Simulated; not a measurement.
B₃H₃O₃ (charge +1): single-point calculation

B₃H₃O₃, charge +1, multiplicity 2, computed with wB97M-V/6-31G*, UKS.

The run did not end well. The geometry is that of the parent species in another charge or spin state. The geometry comes from this level: PBE0-D4/def2-TZVP.

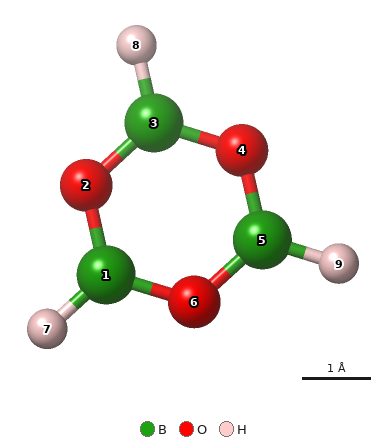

Figure 1. The input geometry (ball-and-stick view, seen on its broad side; atoms are numbered from 1 in the order of the input).

**Input**
```yaml
crystal:
  periodic: [false, false, false]
  atoms:
    - {symbol: B, position_ang: [1.301600, 0.115800, -0.424700]}
    - {symbol: O, position_ang: [0.612800, -1.053500, -0.624800]}
    - {symbol: B, position_ang: [-0.686900, -1.172700, -0.202300]}
    - {symbol: O, position_ang: [-1.297400, -0.115400, 0.423200]}
    - {symbol: B, position_ang: [-0.614800, 1.056900, 0.626900]}
    - {symbol: O, position_ang: [0.684600, 1.168900, 0.201600]}
    - {symbol: H, position_ang: [2.429300, 0.216200, -0.792600]}
    - {symbol: H, position_ang: [-1.281900, -2.188700, -0.377500]}
    - {symbol: H, position_ang: [-1.147300, 1.972500, 1.170100]}
basis:
  gaussian: {orbitals: 6-31G_st_-spherical.json}
total_charge: 1
magnetization: {spin_polarized: true, initial_magnetization: 1}
output: {orbitals: {seedname: orbitals}}
accuracy: high
hamiltonian: {xc: {name: wB97M-V}}
```

Command:
```bash
dft run in.yaml --threads 1 --pin off --max-ram 3480MiB --events-out events.jsonl --progress --plain --runs-dir runs
```

**What the program printed**
```
Functional definition: wB97M-V
  name "wB97M-V"
  parameter omega = 0.3/bohr
  parameter cx = 0.15
  parameter cx01 = 1.007
  parameter cx10 = 0.259
  parameter css00 = 0.443
  parameter css04 = -1.437
  parameter css10 = -4.535
  parameter css20 = -3.390
  parameter css43 = 4.278
  parameter cos00 = 1.000
  parameter cos10 = 1.358
  parameter cos20 = 2.924
  parameter cos21 = -8.812
  parameter cos60 = -1.390
  parameter cos61 = 9.142
  parameter b = 6.0
  parameter c = 0.01
  gx(w, u) = 1 - cx + cx01*u + cx10*w
  gss(w, u) = css00 + css04*u^4 + css10*w + css20*w^2 + css43*w^4*u^3
  gos(w, u) = cos00 + cos10*w + (cos20 + cos21*u)*w^2 + (cos60 + cos61*u)*w^6
  exchange = spin_sum(e_x_unif_sr(omega)*gx(b97_w, b97_u_x)) + cx*exact_x_sr(omega) + exact_x_lr(omega)
  correlation = spin_sum(e_c_pw_mod_same_spin*gss(b97_w, b97_u_same))
      + integral(e_c_pw_mod_opposite_spin*gos(b97_w_opposite, b97_u_opposite)) + vv10(b, c)
2135 factors; integrals over basis functions are off by at most 3.1e-9 eV
354 factors; integrals over basis functions are off by at most 2.2e-9 eV
mean field evaluation 1: about -8199.1385 eV, gradient 5.7e1 eV
mean field evaluation 2: about -8195.1132 eV, gradient 6.9e1 eV
mean field evaluation 4: about -8211.2401 eV, gradient 5.1e0 eV
mean field evaluation 8: about -8211.5266 eV, gradient 5.8e-1 eV
mean field evaluation 16: about -8211.5380 eV, gradient 2.1e-2 eV
mean field evaluation 32: about -8211.5428 eV, gradient 7.0e-6 eV
mean field evaluation 64: about -8211.5429 eV, gradient 9.4e-5 eV
```

**What the run reported**

- outcome: stopped at the time limit
- hardware: 1 thread of Arm Neoverse V1, 24 GiB of memory available, shared host
- wall time: 8 min
- peak memory: 1.1 GiB

**What went wrong**

The run was cut off by its time limit, so the output is incomplete.
